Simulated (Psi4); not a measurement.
## Optimise calculation, with input and output: C$_{6}$H$_{5}$

The run: optimise calculation of C$_{6}$H$_{5}$, multiplicity 2, SMILES [c]1ccccc1. Method and program: HF-3c/MINIX, UHF (Psi4 1.11).

The run did not end well. The geometry comes from this level: PBE0-D4/def2-TZVP.

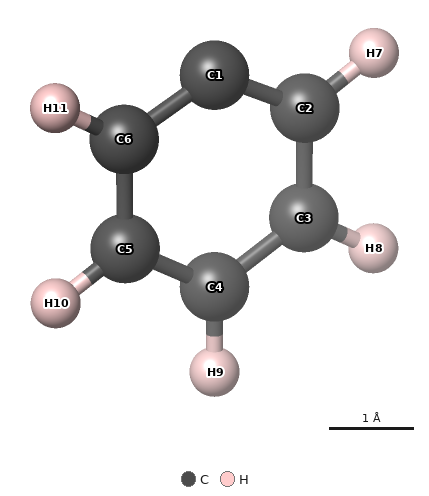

*The structure (ball-and-stick view, seen at a tilt; atoms are numbered from 1 in the order of the input).*

What the run reported

| quantity | value |
| --- | --- |
| outcome | not converged |
| hardware | 1 thread of Intel Xeon (Granite Rapids), 12 GiB of memory available, shared host |
| wall time | 4.5 s |
| peak memory | 0.22 GiB |

The run did not converge: “Could not converge SCF iterations in 150 iterations.” Its last values are not results.

The input (input.inp)
```
memory 1600 mb

molecule molecule1 {
  0 2
  C
  C 1 R2
  C 2 R3 1 A3
  C 3 R4 2 A4 1 D4
  C 4 R5 3 A5 2 D5
  C 1 R6 2 A6 3 D6
  H 2 R7 1 A7 6 D7
  H 3 R8 4 A8 5 D8
  H 4 R9 5 A9 6 D9
  H 5 R10 4 A10 9 D10
  H 6 R11 1 A11 2 D11

  R2 = 1.368252
  R3 = 1.394932
  A3 = 116.45628
  R4 = 1.388333
  A4 = 120.18131
  D4 = 0.00634
  R5 = 1.388329
  A5 = 120.69017
  D5 = -0.01107
  R6 = 1.368252
  A6 = 126.0344
  D6 = 0.00237
  R7 = 1.084035
  A7 = 122.42837
  D7 = -179.99787
  R8 = 1.084838
  A8 = 120.14292
  D8 = 179.99322
  R9 = 1.083786
  A9 = 119.65508
  D9 = -179.9925
  R10 = 1.08484
  A10 = 120.14309
  D10 = 0.00665
  R11 = 1.084039
  A11 = 122.42814
  D11 = 179.99734
}

set reference uks
set geom_maxiter 60
set d_convergence 1e-06
set maxiter 150
set damping_percentage 30
set guess sap

e_tot, wfn = optimize("hf-3c", return_wfn=True)
print_variables()
```

Launched with:
```bash
psi4 -n 1 input.inp input.out
```

Output
```
Psi4 1.11 release

gradient() will perform analytic gradient computation.

   => Loading Basis Set <=

    Name: MINIX
    Role: ORBITAL
    Keyword: BASIS

   => HF3C: Empirical Dispersion <=

        s6 =       1.000000
        s8 =       0.877700
        a1 =       0.417100
        a2 =       2.914900

         ---------------------------------------------------------
                                   SCF
                              UKS Reference
                        1 Threads,   1525 MiB Core
         ---------------------------------------------------------

  ==> Geometry <==

    Molecular point group: c1
    Full point group: C1

    Geometry (in Angstrom), charge = 0, multiplicity = 2:

       Center              X                  Y                   Z               Mass
    ------------   -----------------  -----------------  -----------------  -----------------
         C           -0.000022382107     1.212554375933    -0.617368384901    12.000000000000
         C           -0.000022382107     1.212554375933     0.750883615099    12.000000000000
         C           -0.000022382107    -0.036292778660     1.372346461205    12.000000000000
         C            0.000110416814    -1.195840765771     0.608856469890    12.000000000000
         C            0.000013944982    -1.131113445527    -0.777962832308    12.000000000000
         C           -0.000068149891     0.106098315058    -1.422271185718    12.000000000000
         H           -0.000018549392     2.127547676156     1.332191744885     1.007825032230
         H           -0.000056436124    -0.097218510811     2.455472280419     1.007825032230
         H            0.000297023252    -2.161648461574     1.100595784671     1.007825032230
         H            0.000015965430    -2.042836459149    -1.365873516024     1.007825032230
         H           -0.000107808965     0.174283893569    -2.504163638244     1.007825032230

  Running in c1 symmetry.

  Rotational constants: A =      0.21216  B =      0.18894  C =      0.09994 [cm^-1]
  Rotational constants: A =   6360.26959  B =   5664.36334  C =   2996.08963 [MHz]
  Nuclear repulsion =  195.421373166617826

  Charge       = 0
  Multiplicity = 2
  Electrons    = 41
  Nalpha       = 21
  Nbeta        = 20

  ==> Algorithm <==

  SCF Algorithm Type is DF.
  DIIS enabled.
  MOM disabled.
  Fractional occupation disabled.
  Guess Type is SAP.
  Energy threshold   = 1.00e-08
  Density threshold  = 1.00e-06
  Integral threshold = 1.00e-12

  ==> Primary Basis <==

  Basis Set: MINIX
    Blend: MINIX
    Number of shells: 23
    Number of basis functions: 35
    Number of Cartesian functions: 35
    Spherical Harmonics?: true
    Max angular momentum: 1

   => Loading Basis Set <=

    Name: (MINIX AUX)
    Role: JKFIT
    Keyword: DF_BASIS_SCF

  ==> Integral Setup <==

  DFHelper Memory: AOs need 0.007 GiB; user supplied 1.118 GiB.
  SCF_SUBTYPE=INCORE selected. In-core MEM_DF algorithm will be used.
  Using in-core AOs.

  ==> MemDFJK: Density-Fitted J/K Matrices <==

    J tasked:                   Yes
    K tasked:                   Yes
    wK tasked:                   No
    Memory [MiB]:              1144
    Algorithm:                 Core
    Schwarz Cutoff:           1E-12
    Mask sparsity (%):       1.4694
    Fitting Condition:        1E-10

   => Auxiliary Basis Set <=

  Basis Set: (MINIX AUX)
    Blend: DEF2-UNIVERSAL-JKFIT
    Number of shells: 180
    Number of basis functions: 540
    Number of Cartesian functions: 634
    Spherical Harmonics?: true
    Max angular momentum: 4

  Minimum eigenvalue in the overlap matrix is 1.6646236452E-01.
  Reciprocal condition number of the overlap matrix is 6.0990313825E-02.
    Using symmetric orthogonalization.

  ==> Pre-Iterations <==

  ==> SAP guess <==

   => Molecular Quadrature <=

    Radial Scheme          =       TREUTLER
    Pruning Scheme         =           NONE
    Nuclear Scheme         =       TREUTLER

    Blocking Scheme        =         OCTREE
    BS radius alpha        =              1
    Pruning alpha          =              1
    Radial Points          =             75
    Spherical Points       =            302
    Total Points           =         230741
    Total Blocks           =           1735
    Max Points             =            256
    Max Functions          =             34
    Weights Tolerance      =       1.00E-15

   -------------------------------------------------------
    Irrep   Nso     Nmo     Nalpha   Nbeta   Ndocc  Nsocc
   -------------------------------------------------------
     A         35      35      21      20      20       1
   -------------------------------------------------------
    Total      35      35      21      20      20       1
   -------------------------------------------------------

  ==> Iterations <==

                           Total Energy        Delta E     RMS |[F,P]|

   @DF-UKS iter   1:  -227.14325726071712   -2.27143e+02   3.58805e-02 ADIIS/DIIS
   @DF-UKS iter   2:  -227.59628809556710   -4.53031e-01   2.89518e-02 ADIIS/DIIS/DAMP=30%
   @DF-UKS iter   3:  -228.17694354068041   -5.80655e-01   3.09147e-03 ADIIS/DIIS/DAMP=30%
   @DF-UKS iter   4:  -228.45134432013324   -2.74401e-01   3.01603e-03 ADIIS/DIIS/DAMP=30%
   @DF-UKS iter   5:  -228.50459530406692   -5.32510e-02   1.60973e-03 ADIIS/DIIS/DAMP=30%
   @DF-UKS iter   6:  -228.53103463344615   -2.64393e-02   9.45992e-04 ADIIS/DIIS/DAMP=30%
   @DF-UKS iter   7:  -228.54041499783887   -9.38036e-03   5.85265e-04 ADIIS/DIIS/DAMP=30%
   @DF-UKS iter   8:  -228.54316042119592   -2.74542e-03   4.96242e-04 ADIIS/DIIS/DAMP=30%
   @DF-UKS iter   9:  -228.54549093704040   -2.33052e-03   2.01021e-04 ADIIS/DIIS/DAMP=30%
   @DF-UKS iter  10:  -228.54676782770233   -1.27689e-03   1.40301e-04 ADIIS/DIIS/DAMP=30%
[... 130 lines of further cycles ...]
   @DF-UKS iter 141:  -228.54522642079189    5.65622e-04   2.58085e-04 ADIIS/DIIS/DAMP=30%
   @DF-UKS iter 142:  -228.54477687367222    4.49547e-04   2.60320e-04 ADIIS/DIIS/DAMP=30%
   @DF-UKS iter 143:  -228.54516092197144   -3.84048e-04   4.40936e-04 ADIIS/DIIS/DAMP=30%
   @DF-UKS iter 144:  -228.54534669963061   -1.85778e-04   3.55464e-04 ADIIS/DIIS/DAMP=30%
   @DF-UKS iter 145:  -228.54545890957820   -1.12210e-04   3.54629e-04 ADIIS/DIIS/DAMP=30%
   @DF-UKS iter 146:  -228.54339562137983    2.06329e-03   2.29337e-04 ADIIS/DIIS/DAMP=30%
   @DF-UKS iter 147:  -228.54538644628519   -1.99082e-03   3.17723e-04 ADIIS/DIIS/DAMP=30%
   @DF-UKS iter 148:  -228.54507685806624    3.09588e-04   2.62317e-04 ADIIS/DIIS/DAMP=30%
   @DF-UKS iter 149:  -228.54455489776163    5.21960e-04   2.39296e-04 ADIIS/DIIS/DAMP=30%
   @DF-UKS iter 150:  -228.54475633084471   -2.01433e-04   4.63142e-04 ADIIS/DIIS/DAMP=30%

PsiException: Could not converge SCF iterations in 150 iterations.

  Failed to converge.

psi4.driver.p4util.exceptions.SCFConvergenceError: Could not converge SCF iterations in 150 iterations.

Printing out the relevant lines from the Psithon --> Python processed input file:
    core.set_global_option("GEOM_MAXITER", 60)
    core.set_global_option("D_CONVERGENCE", 1e-06)
    core.set_global_option("MAXITER", 150)
    core.set_global_option("DAMPING_PERCENTAGE", 30)
    core.set_global_option("GUESS", "sap")
--> e_tot, wfn = optimize("hf-3c", return_wfn=True)
    print_variables()

!-------------------------------------------------------!
!                                                       !
!  Could not converge SCF iterations in 150 iterations. !
!                                                       !
!-------------------------------------------------------!

    Psi4 run time: 0:00:03.65
```
